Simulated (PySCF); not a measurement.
# EPR calculation, with input and output: C4H6FO2Si

The run: EPR calculation of C4H6FO2Si, multiplicity 2. Method and program: UKS B3LYP, pcH-1 on C F H O Si, non-relativistic, mean-field spin-orbit, GIAO (PySCF 2.14.0).

It belongs to a series of runs on one base structure; here: H removed from acyl C.

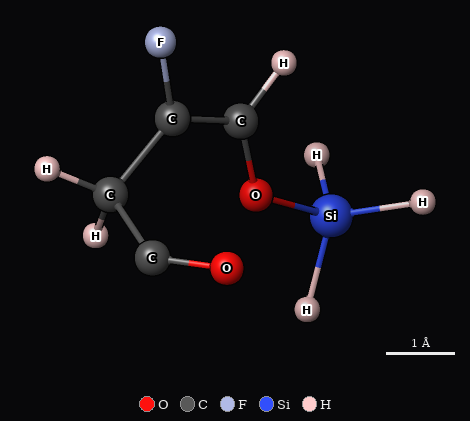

The input geometry (ball-and-stick view, seen at a tilt).

Input file:
```
{"job": {"kind": "epr", "basis": "pcH-1"}, "charge": 0, "multiplicity": 2}
O      2.240548     1.264725     1.219908
C      2.438440     0.978796     0.088460
C      1.842177    -0.021762    -0.852526
C      0.998787    -1.023967    -0.139506
F      1.643747    -2.166697     0.203135
C     -0.260861    -0.859911     0.267805
O     -0.945292     0.253805    -0.032590
Si    -2.485893     0.696803     0.289632
H      1.235728     0.555534    -1.554122
H      2.648873    -0.513087    -1.399311
H     -0.762833    -1.635569     0.830360
H     -3.412129    -0.215896    -0.384594
H     -2.745055     0.658132     1.728110
H     -2.436917     2.028621    -0.286930
```

The first line tells a small driver script what to run in PySCF; the rest is the geometry in Å.

Machine: 1 CPU thread, shared host.

Run as:
```bash
OMP_NUM_THREADS=1 python <driver script> task.json out
```

Log:
```
UKS, coarse grid
  cycle   1  E = -695.58706760  |g| = 7.53e-01
  cycle   2  E = -694.79123834  |g| = 1.63e+00
  cycle   3  E = -695.76031401  |g| = 2.38e-01
  cycle   4  E = -695.77903910  |g| = 1.01e-01
  cycle   5  E = -695.78214995  |g| = 2.50e-02
  cycle   6  E = -695.78236771  |g| = 1.02e-02
  cycle   7  E = -695.78240211  |g| = 3.83e-03
  cycle   8  E = -695.78240945  |g| = 9.41e-04
UKS, final grid
  cycle   1  E = -695.78243459  |g| = 1.47e-03
  cycle   2  E = -695.78243213  |g| = 2.83e-03
  cycle   3  E = -695.78243554  |g| = 3.07e-04
  cycle   4  E = -695.78243558  |g| = 7.55e-05
  cycle   5  E = -695.78243558  |g| = 4.90e-05
  cycle   6  E = -695.78243558  |g| = 2.17e-05
E = -695.78243558 Eh   <S^2> = 0.7531 (exact 0.7500)
g shifts (ppm)      1          2          3
  rmc          -225       -225       -225
  gc             39         19       -137
  oz_so       -7187       -108       2539
  total       -7373       -314       2177
hyperfine (MHz)  atom isotope    a_iso     a_fc   dipolar eigenvalues
    0   17O     -40.93     -41.28   -103.79     47.90     55.89
    1   13C     352.49     352.92    -51.39    -48.32     99.71
    2   13C     152.74     152.78    -12.87    -12.05     24.92
    3   13C      31.87      31.87     -7.71     -1.39      9.10
    4   19F       4.64       4.64    -18.29     -1.20     19.49
    5   13C       7.43       7.43     -5.15     -3.94      9.09
    6   17O      -1.14      -1.14     -3.12      1.26      1.86
    7  29Si       0.11       0.11     -0.16     -0.02      0.18
    8    1H     -10.11     -10.10     -8.61     -5.49     14.10
    9    1H      -0.94      -0.92     -8.95     -5.85     14.80
   10    1H      -2.44      -2.44     -2.97     -0.62      3.59
   11    1H       0.50       0.50     -0.44     -0.41      0.85
   12    1H       0.25       0.25     -0.55     -0.48      1.02
   13    1H      -0.19      -0.19     -0.63     -0.51      1.14
```

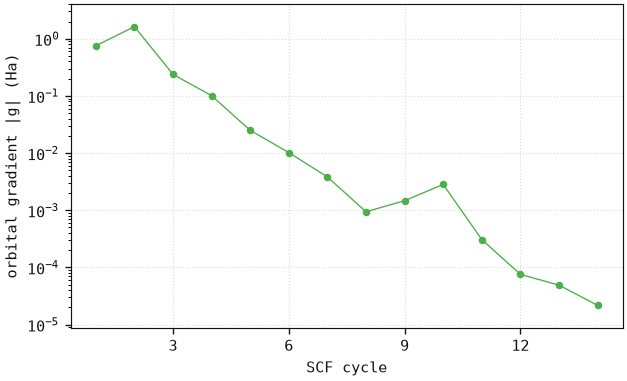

Convergence of the self-consistent field: orbital gradient |g| against the SCF cycle. All cycles printed in the log are drawn one after another.

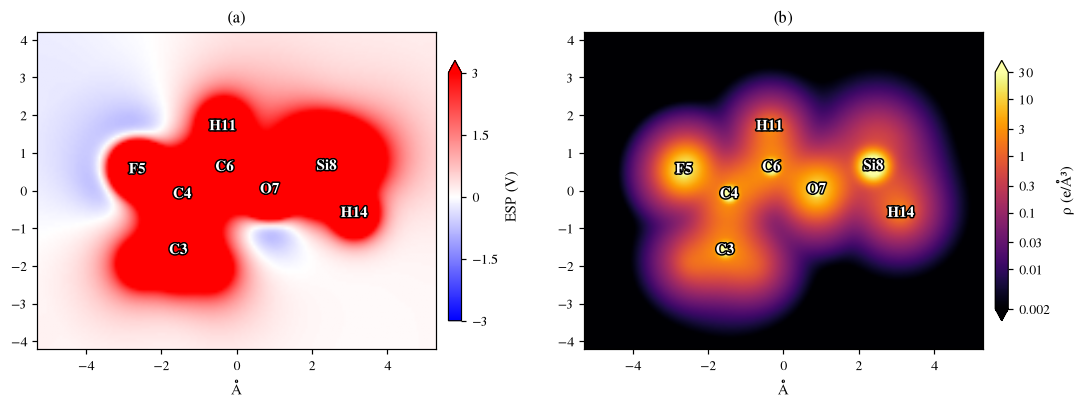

(a) electrostatic potential; (b) electron density on the plane of atoms C4, C6 and O7. Atoms in the plane: C, F, O, Si and H. C–C (1.33 Å): ρ at the midpoint is about 2.4 e/Å³. C–F (1.36 Å): ρ is about 2.2 e/Å³ halfway, with its minimum of 1.7 e/Å³ about 0.5 Å from C. C–H (1.08 Å): ρ is about 2.1 e/Å³ halfway. C–O (1.34 Å): ρ at the midpoint is about 2.3 e/Å³.

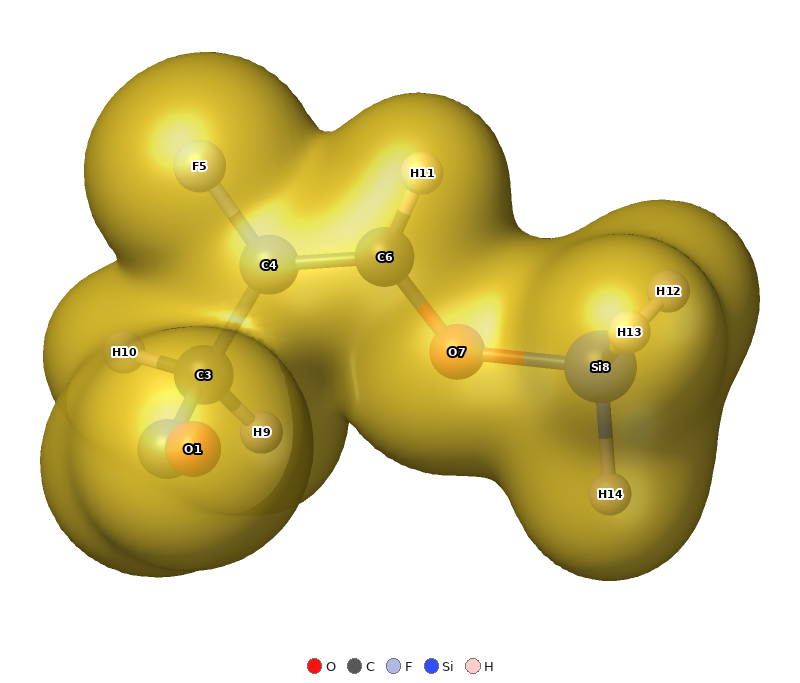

Isosurface of the electron density at 0.05 e/Å³ (yellow), seen face on. At this value the surface is in one piece. On the grid the lowest density along these lines, outside the cores, is 3 e/Å³ (C–O, 1.18 Å), 2.4 e/Å³ (C–C, 1.33 Å), 1.7 e/Å³ (C–F, 1.36 Å) and 0.95 e/Å³ (Si–O, 1.64 Å).

Results in brief:

- outcome: converged
- total energy: −695.782436 hartree
- ⟨S²⟩: 0.753
- isotropic g: 2.0005
- wall time: 68 s
- peak memory: 1 GiB

Hardware used: one thread of Arm Neoverse V2. The machine was shared with other jobs.
